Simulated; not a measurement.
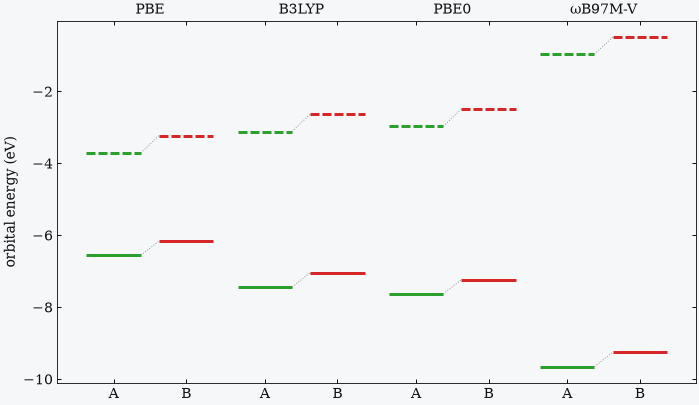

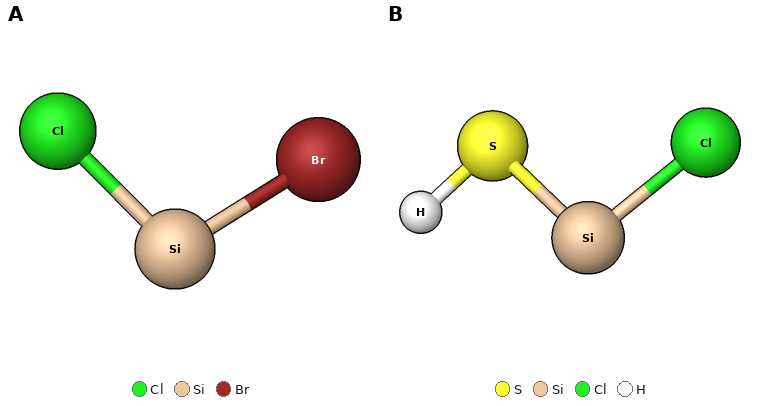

One change: A, SiBrCl (SMILES Cl[Si]Br), becomes B, SiHSCl (SMILES S[Si]Cl). Br on Si is replaced by SH. HOMO (solid) and LUMO (dashed) computed in def2-TZVPP at PBE0-D4/def2-TZVP geometries, both minima by their frequencies, gas phase.

**What does the change do to HOMO and LUMO?**

PBE: the HOMO rises by 0.39 eV, the LUMO rises by 0.48 eV, and the separation goes from 2.84 to 2.93 eV. B3LYP: the HOMO rises by 0.40 eV, the LUMO rises by 0.49 eV, and the separation goes from 4.32 to 4.41 eV. PBE0: the HOMO rises by 0.40 eV, the LUMO rises by 0.48 eV, and the separation goes from 4.66 to 4.75 eV. ωB97M-V: the HOMO rises by 0.40 eV, the LUMO rises by 0.47 eV, and the separation goes from 8.69 to 8.76 eV.

**Do the functionals agree on the effect?**

They agree on the direction for both levels; the HOMO shift lies between 0.39 and 0.40 eV and the LUMO shift between 0.47 and 0.49 eV, while the separations themselves differ by up to 5.8 eV between functionals.
